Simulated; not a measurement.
**Run report: Si₃N₄, single-point calculation**

System: Si₃N₄ (disordered cell, 14 atoms in the cell).
Method: DFT PBE, scalar-relativistic, plane waves, PAW, no spin polarisation.

It belongs to a series of runs on one base structure; here: last frame at 3800 K on a finer mesh. Figures and captions count atoms from 1; the log counts them from 0 in places.

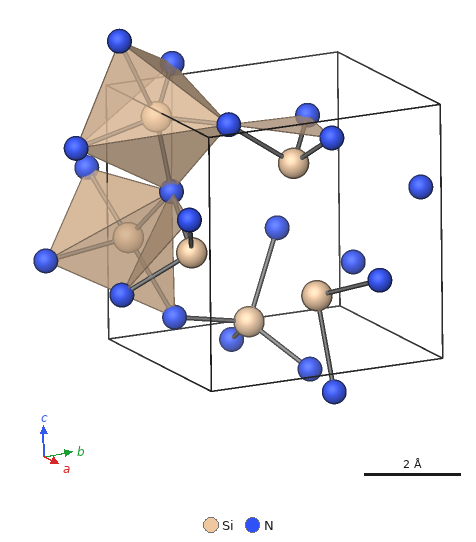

Figure 1. The structure (polyhedral view of the cell of the calculation, seen slightly off an axis; polyhedra are completed across the faces of the cell).

The input:
```yaml
crystal:
  lattice:
    - [5.337807, -0.046107, -0.062037]
    - [-0.046107, 5.319051, 0.101516]
    - [-0.062037, 0.101516, 5.413209]
  atoms:
    - { symbol: Si, position: [0.6153267455, 0.0909014368, 0.4548152986] }
    - { symbol: Si, position: [0.1637084975, 0.5342750935, 0.0321633038] }
    - { symbol: Si, position: [0.7618293662, 0.5647005991, 0.254233145] }
    - { symbol: Si, position: [0.113538741, 0.0392370085, 0.4177931262] }
    - { symbol: Si, position: [0.6230230641, 0.5306000193, 0.751494995] }
    - { symbol: Si, position: [0.3934115586, 0.041467477, 0.9508682783] }
    - { symbol: "N", position: [0.3239737349, 0.1343734478, 0.6300173831] }
    - { symbol: "N", position: [0.8424577061, 0.9820836739, 0.6446266536] }
    - { symbol: "N", position: [0.0943278556, 0.6903882818, 0.3673274216] }
    - { symbol: "N", position: [0.8588618655, 0.5928816398, 0.8916616647] }
    - { symbol: "N", position: [0.3885661173, 0.6963776485, 0.870594105] }
    - { symbol: "N", position: [0.4535362201, 0.8588366155, 0.2847949487] }
    - { symbol: "N", position: [0.6711268722, 0.2312885464, 0.9523199817] }
    - { symbol: "N", position: [0.1627178059, 0.2138006348, 0.0915710351] }
basis:
  ecutwfc: 420
kpoints:
  mp_grid: { grid: [4, 4, 4] }
hamiltonian:
  xc: pbe
scf:
  occupations: { method: fermi_dirac, width: 0.3275 }
output:
  forces: true
  stress: true
  eigenvalues: true
  populations: true
  write_density: true
  write_potential: true
  elf: true
  volumetric_format: npy
```

Hardware: 2 threads of Intel Xeon @ 2.50GHz (Skylake/Cascade Lake), 189 GiB of memory available, shared host.

Command:
```bash
dft run input.yaml --threads 2 --pin off --max-ram 5120MiB --backend cpu --events-out ev --progress --plain --runs-dir out
```

What the program printed:
```
band count auto-derived: 50 (N_el = 64.0; filled up to band 32; 46 by the electrons, moments and atoms)
Engine: dft, x86_64-unknown-linux-gnu
Pseudopotentials: kind: paw
Pseudopotential: Si, paw, valence charge 4, recommended cutoff 420 eV (normal), Si.paw
Pseudopotential: N, paw, valence charge 5, recommended cutoff 420 eV (normal), N.paw
Functional definition: PBE
  parameter kappa = 0.804
  parameter beta = 0.06672455060314922
  exchange = pbe_x(kappa = kappa, mu = beta*pi^2/3)
  correlation = pbe_c(beta = beta)
Crystal: 14 atoms, lattice volume = 153.606 Å³
Basis set: ecut = 420 eV, 3005 PW (Γ), exchange–correlation on 72×72×80 points (8 copies of the dense FFT grid, shifted against one another)
Bands: 50, of which v1, the nominal top of the filled ones, is band 32 counted from 1 (31 counted from 0)
Symmetry: 1 space group operations
Space group: P1 (ITA 1), of the structure as read, at distance tolerance 5.4e-5 Å
k-points: 36 of 64 (time reversal used)
Non-local potential: Si, projectors of the file, l = 0: 2, l = 1: 2, l = 2: 2
Non-local potential: N, projectors of the file, l = 0: 2, l = 1: 2, l = 2: 1
PAW form: soft (Blöchl's): semilocal exchange-correlation on the pseudo side does not see the compensation charge
PAW one-centre angular grid: Si, 110 points (default); XC on 64 Gauss nodes
PAW one-centre angular grid: N, 110 points (default); XC on 64 Gauss nodes
Initial density: superposition of atomic densities (neutral atoms: chi_scale 0, normalization atom), corrected by the library's trained network
Initial wavefunctions: pseudopotential atomic-orbital guess
Functional: x = pbe(κ = 0.804, μ = 0.2195149727645171), c = pbe(β = 0.06672455060314922)
SCF iter   1: F=—  HF=-6882.642567 eV  |F-HF|=—  |Δ(HF+E_count)|=         —  Δρ=8.70e-3  dr2=1.24e-1  ethr=1.77e-3  ⟨swp⟩=7.7  Hψ=8927  notcnv=0
preconditioner: auto → Kerker (q_TF=auto, 2.358 Å⁻¹)  [metal: Δε(μ)=0.003 eV  Ē_g=12.494 eV  σ=0.328 eV  W_gap=0.00  n_scr=30 (ndim 8)  ℏωp=24.0 eV  f_vac=0.001  D(μ)=4.13/eV (n_scr^D=26)]
SCF iter   2: F=—  HF=-6882.629329 eV  |F-HF|=—  |Δ(HF+E_count)|=   1.32e-2  Δρ=4.48e-3  dr2=3.82e-2  ethr=1.94e-4  ⟨swp⟩=1.0  Hψ=2088  notcnv=0
SCF iter   3: F=—  HF=-6882.624193 eV  |F-HF|=—  |Δ(HF+E_count)|=   5.14e-3  Δρ=7.67e-4  dr2=1.29e-3  ethr=5.96e-5  ⟨swp⟩=2.0  Hψ=2435  notcnv=0
SCF iter   4: F=—  HF=-6882.624025 eV  |F-HF|=—  |Δ(HF+E_count)|=   1.68e-4  Δρ=2.18e-4  dr2=1.84e-4  ethr=2.02e-6  ⟨swp⟩=2.0  Hψ=2843  notcnv=0
SCF iter   5: F=—  HF=-6882.624012 eV  |F-HF|=—  |Δ(HF+E_count)|=   1.35e-5  Δρ=6.80e-5  dr2=1.43e-5  ethr=2.87e-7  ⟨swp⟩=2.0  Hψ=2539  notcnv=0
SCF iter   6: F=—  HF=-6882.623984 eV  |F-HF|=—  |Δ(HF+E_count)|=   2.73e-5  Δρ=1.90e-5  dr2=9.39e-7  ethr=2.24e-8  ⟨swp⟩=2.9  Hψ=3270  notcnv=0
SCF iter   7: F=-6882.623985 eV  HF=-6882.623985 eV  |F-HF|=3.49e-9  |Δ(HF+E_count)|=   3.68e-7  Δρ=5.16e-6  dr2=7.42e-8  ethr=1.56e-10  ⟨swp⟩=13.3  Hψ=13271  notcnv=0
SCF 1 converged in 7 iterations: F = -6882.623985 eV  dr2 = 7.42e-8
  greatest PAW one-centre occupation: 0.829 electrons in one spin orbital (limit 2), on the N atom at site 7 (counted from 0), in its partial waves of l = 0
```

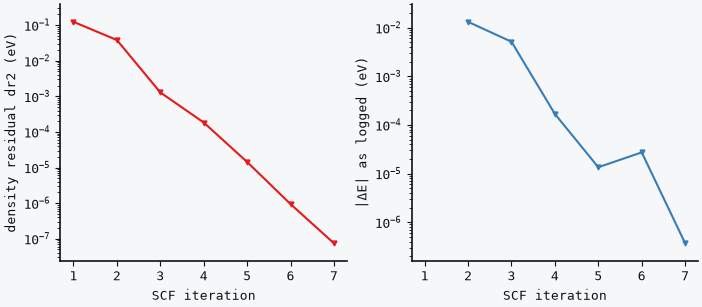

Figure 2. Convergence of the self-consistent field: density residual dr2 and size of the energy change against the SCF iteration. The residual falls at every step.

```
SCF converged after 7 iterations
Free energy (F): -6882.623985 eV
Harris-Foulkes:  -6882.623985 eV  (|F-HF|=3.49e-9)
Internal energy: -6881.198588 eV  (E = F + TS)
E sigma→0 (E₀):  -6881.911287 eV
Entropy (-TS):   -1.425396 eV (-101.814 meV/atom)
Fermi energy:    8.172324 eV
--- Per-component energies (eV) ---
  E_band       = 65.836049
  E_kinetic    = 1307.291217
  E_local      = -2027.188000  (includes V_loc(G=0)·N_el)
  E_nonlocal   = 515.349404
  E_hartree    = 666.248336
  E_xc         = -815.225104
  E_vxc        = -896.413606  (∫ρ·V_xc dr)
  E_paw        = -4092.614800  (= ΣΔE_a)
  E_vpaw       = -165.701682  (= ΣTr[D̂ρ^β])
  E_aug_tail   = 0.000781  (compensation charges beyond the density's cutoff)
  E_ewald      = -2435.060423
  E_smearing   = -1.425396  (= −TS)
  E_closure    = -0.000000  (closes the sum)
  Σ components = -6882.623985   (vs F -6882.623985, Δ=0.00e0)
--- Forces (eV/Å), atoms counted from 1 ---
  atom   1  Si    -2.60755807     0.11139628     0.68648778
  atom   2  Si    -1.61586486     1.06560941     0.42660480
  atom   3  Si    -0.92768463     1.48155873     0.56143368
  atom   4  Si    -1.22948835    -2.55430001    -0.43902131
  atom   5  Si    -6.46616743    -3.55247694    -3.85596814
  atom   6  Si     0.34541348    -1.38521530    -0.18679620
  atom   7  N      2.17260997     1.27100272    -0.39154555
  atom   8  N      1.43202112     1.17868355    -1.80911807
  atom   9  N     -2.58142914    -1.42513689    -3.48198931
  atom  10  N     10.37919344     3.81874898     7.18738759
  atom  11  N     -1.16112930     0.34698164    -0.16413421
  atom  12  N      3.94033455     0.91145380    -1.58503223
  atom  13  N     -1.70591087    -0.54465609     0.36367325
  atom  14  N      0.02569881    -0.72371611     2.68807592
  max |Σ_I F_I| component: 6.62e-5 eV/Å
--- Stress (GPa, compression-positive) ---
       20.825741       5.830234       9.498894
        5.830233      -6.345030       4.043701
        9.498897       4.043703      -8.643473
  P = ⅓ Tr σ = 1.9457 GPa (19.457 kbar)
--- Band table (eV; the first three rows and the last of 36) ---
  k-point 0: bands = ["-10.2235", "-8.4880", "-7.4931", "-7.3359", "-7.0459", "-6.1977", "-6.0378", "-5.3956", "-1.4225", "-1.0391", "-0.3761", "0.3991", "1.1062", "1.8337", "1.9187", "2.2393", "2.4560", "3.1920", "3.5991", "3.7314", "3.9864", "4.6666", "4.8620", "5.1990", "5.7093", "5.8809", "6.1136", "6.5253", "7.0522", "7.0815", "7.6383", "8.0165", "8.2102", "9.7467", "10.6440", "10.9062", "11.5475", "12.5482", "13.1153", "13.2924", "14.2282", "14.3745", "14.6591", "14.7721", "15.0833", "15.5643", "16.1793", "16.6334", "16.9254", "17.4723"]
  k-point 1: bands = ["-10.0711", "-8.6754", "-7.7306", "-7.3460", "-6.7268", "-6.3399", "-6.0507", "-5.3490", "-1.6840", "-0.8093", "-0.0518", "0.2716", "1.0697", "1.7707", "2.0450", "2.3568", "2.5543", "3.0307", "3.2279", "3.9007", "4.0032", "4.7850", "5.1075", "5.2215", "5.9371", "5.9856", "6.0948", "6.5415", "6.8592", "7.0213", "7.5642", "8.0031", "8.3565", "9.2936", "10.3976", "10.9422", "11.6214", "12.4489", "12.7303", "13.2219", "14.0150", "14.2291", "14.5440", "14.7831", "15.2363", "15.8327", "16.1973", "16.5346", "17.0380", "17.1575"]
  k-point 2: bands = ["-9.8391", "-8.9960", "-7.7935", "-7.3241", "-6.5279", "-6.4283", "-6.1474", "-5.3078", "-1.8717", "-0.5238", "-0.2068", "0.6858", "1.1979", "1.6704", "1.9483", "2.3485", "2.5409", "2.6058", "3.2569", "3.8969", "4.4523", "4.6342", "5.4122", "5.6647", "5.7466", "5.9209", "6.1203", "6.5575", "6.6256", "7.2058", "7.6116", "8.0055", "8.2481", "8.8181", "10.2063", "10.9952", "11.5764", "12.3779", "12.8531", "13.1372", "13.6137", "13.8773", "14.3155", "14.6302", "15.2924", "16.4348", "16.4886", "16.5851", "16.8798", "16.9365"]
  k-point 35: bands = ["-9.0342", "-8.4594", "-8.3692", "-8.2030", "-7.4053", "-6.4818", "-6.2756", "-4.9807", "-1.3408", "0.0029", "0.5509", "0.8400", "1.3839", "2.0296", "2.2222", "2.4286", "2.8575", "3.0798", "3.2279", "3.6862", "4.1552", "4.4554", "4.7141", "5.0580", "5.5106", "5.6667", "5.7713", "6.3179", "6.6590", "6.9760", "7.3808", "7.8269", "8.0801", "8.8923", "10.2795", "11.3057", "11.4913", "11.9201", "12.8590", "13.1873", "13.5483", "14.1479", "14.3976", "14.8962", "15.0552", "15.8040", "16.0308", "16.6333", "16.8021", "17.2708"]
--- Löwdin populations: 14 sites ---
  site symbol       q [e]
     0     Si      2.9454
     1     Si      2.6520
     2     Si      3.2371
     3     Si      2.7083
     4     Si      2.8135
     5     Si      2.6569
     6      N      5.8655
     7      N      5.6421
     8      N      5.7063
     9      N      5.7675
    10      N      5.8525
    11      N      5.7186
    12      N      5.6478
    13      N      5.8345
  spilling = 0.014873 (of n_electrons = 64.000000)
```

File populations.tsv:
```
# site	symbol	l	j	q
# orbitals = lowdin
# n_electrons = 64.000000
# spilling = 0.014873
0	Si	0_3S	-	0.960139
0	Si	1_3P	-	1.985273
1	Si	0_3S	-	0.848083
1	Si	1_3P	-	1.803947
2	Si	0_3S	-	1.276616
2	Si	1_3P	-	1.960485
3	Si	0_3S	-	0.885232
3	Si	1_3P	-	1.823037
4	Si	0_3S	-	0.923243
4	Si	1_3P	-	1.890245
5	Si	0_3S	-	0.834139
5	Si	1_3P	-	1.822717
6	N	0_2S	-	1.448035
6	N	1_2P	-	4.417425
7	N	0_2S	-	1.631212
7	N	1_2P	-	4.010937
8	N	0_2S	-	1.636431
8	N	1_2P	-	4.069908
9	N	0_2S	-	1.437121
9	N	1_2P	-	4.330397
10	N	0_2S	-	1.414777
10	N	1_2P	-	4.437743
11	N	0_2S	-	1.620760
11	N	1_2P	-	4.097877
12	N	0_2S	-	1.650137
12	N	1_2P	-	3.997686
13	N	0_2S	-	1.446531
13	N	1_2P	-	4.387986
```

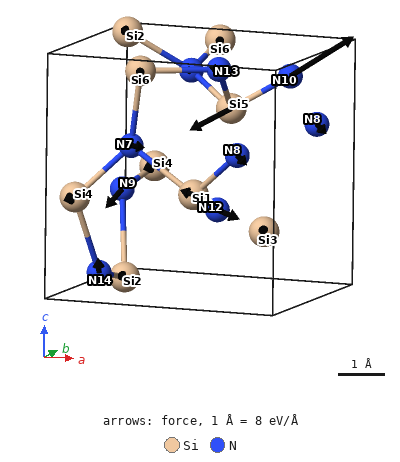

Figure 3. Forces on the atoms as black arrows (ball-and-stick view of the cell of the calculation, seen slightly off an axis; atoms are numbered from 1 in the order of the input). The largest act on N10 (13.19 eV/Å); Si5 (8.32 eV/Å); N9 (4.56 eV/Å); N12 (4.34 eV/Å). The geometry is not a stationary point of this energy.

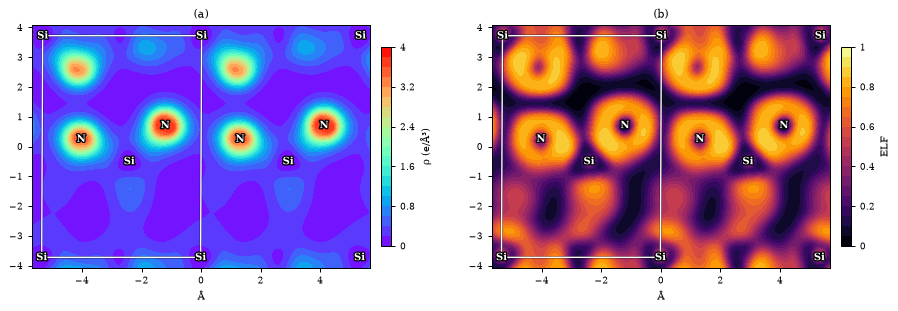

Figure 4. (a) valence charge density (pseudo); (b) ELF on the (011) plane of the calculation cell. The section cuts through Si and N sites. Si–N (1.70 Å): ρ is about 1.2 e/Å³ halfway; the ELF peaks at about 0.90 between the atoms, which marks a polar covalent bond. Away from the nuclei the density in this plane falls to 0.04 e/Å³ at its lowest. In a PAW calculation such maps are meaningful between the atoms, not at the nuclei.

Summary:

| quantity | value |
| --- | --- |
| outcome | converged |
| electrons treated | 64 |
| free energy | −6882.6240 eV |
| Fermi energy | 8.172 eV |
| gap on the k-point mesh | none (metallic) |
| pressure | 1.95 GPa |
| largest force (length of the vector) | 13.190 eV/Å |
| wall time | 38 s (CPU time 61 s) |
| peak memory | 0.52 GiB |
